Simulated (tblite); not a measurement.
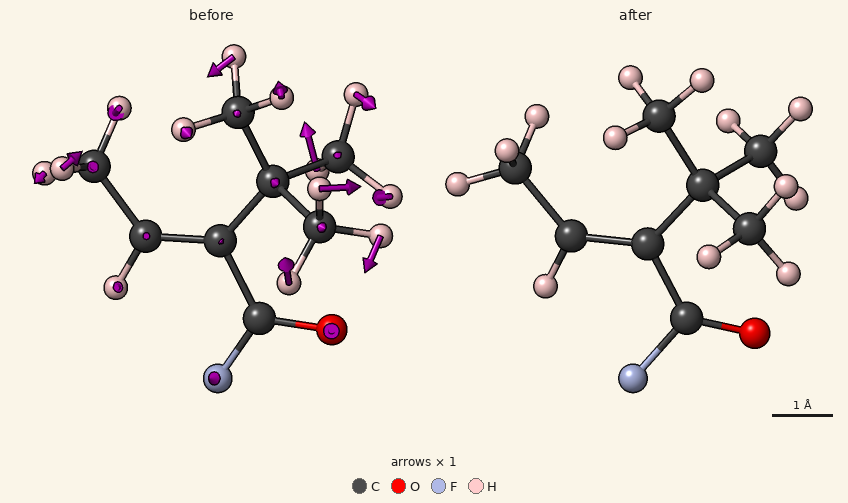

The structure of C$_{8}$H$_{13}$FO before (left) and after (right) a relaxation, at one scale. The purple arrows give the displacements, at their true length.

Style: ball-and-stick. Shown at a tilt.

Theory: GFN2-xTB geometry optimisation, gas phase in tblite. 

### What changed between the two?

The atom that moves furthest after the best rigid fit is an H atom (0.92 Å). Largest moves by element: H 0.92 Å, O 0.41 Å, F 0.30 Å, C 0.23 Å. Among the contacts that change: C–C 1.455 → 1.527 Å, C–O 1.250 → 1.186 Å, C–C 1.282 → 1.344 Å, C–H 1.150 → 1.088 Å. Bond angles that change, for instance: C–C–O 121.1° → 130.7°, C–C–F 121.3° → 112.5°, C–C–C 102.6° → 109.8°. Among other motions, groups turn about C–C by about 45°, C–C by about 40°, C–C by about 30°. After 142 geometry steps the energy has fallen by 37.6 kcal/mol.
